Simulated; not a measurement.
# CuBr: what the fields show

```xyz
2

Cu    0.0000    0.0000    0.0000
Br    0.0000    0.0000    2.2500
```

Not at a stationary point (largest force 1.7 eV/Å).

Theory: SCF wB97M-V, Gaussian basis.

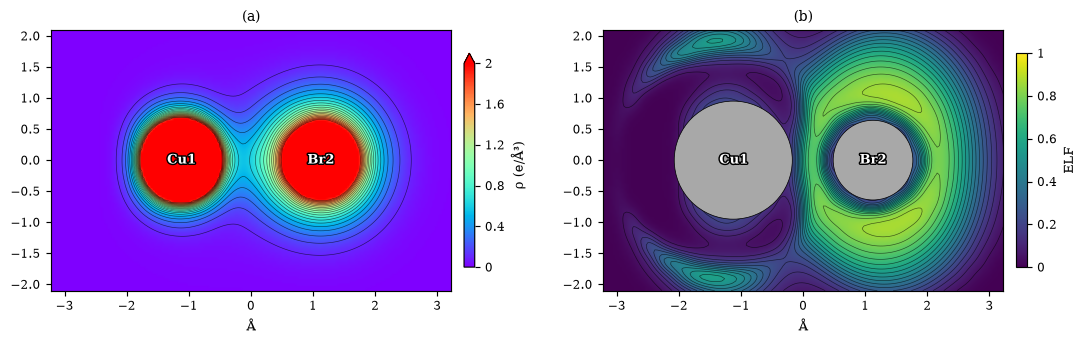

Figure 1. (a) total electron density; (b) electron localisation function on a plane that holds the molecular axis. Grey discs cover the atomic cores in the ELF map.

Describe what can be read from this map.

Answer. Atoms in the plane: Cu and Br. Cu–Br (2.25 Å): ρ is about 0.62 e/Å³ halfway; the ELF peaks at about 0.75 in the valence shell of Br, 1.0 Å from its nucleus, and is about 0.60 at the midpoint.

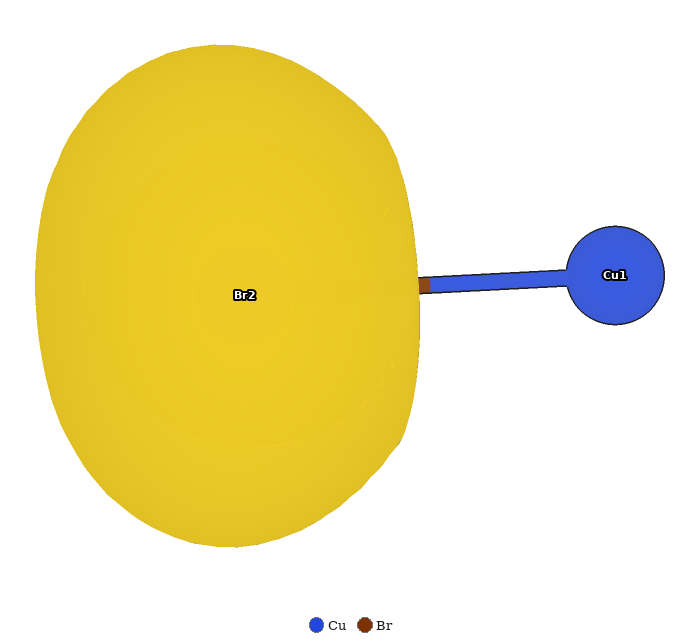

Figure 2. Isosurface of the electron localisation function at 0.75 (yellow), seen from one side. Only the valence region is drawn (cores and ρ < 0.01 e/Å³ removed).

What do the ELF domains correspond to?

Answer. At this value the surface marks out one region wrapped around Br (its valence shell).

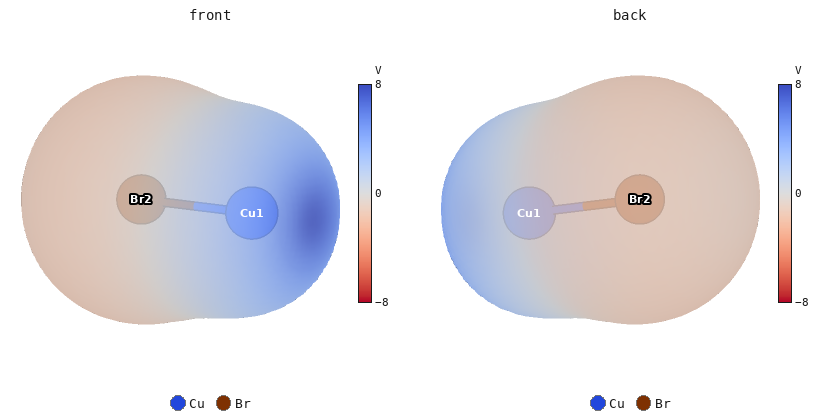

Figure 3. The electrostatic potential painted on the density surface at 0.002 e/bohr³, seen from the front and from behind; the colour scale runs from red (negative) to blue (positive).

Describe the electrostatic potential map.

Answer. The most negative region (about −1.3 V) lies over Br2, the most positive (about +7.3 V) over Cu1.

Timing: the run behind this (2 atoms in its input) took 12 s of wall time on one thread of Arm Neoverse V1. The host was shared, so the time is rough. The program was a development build.
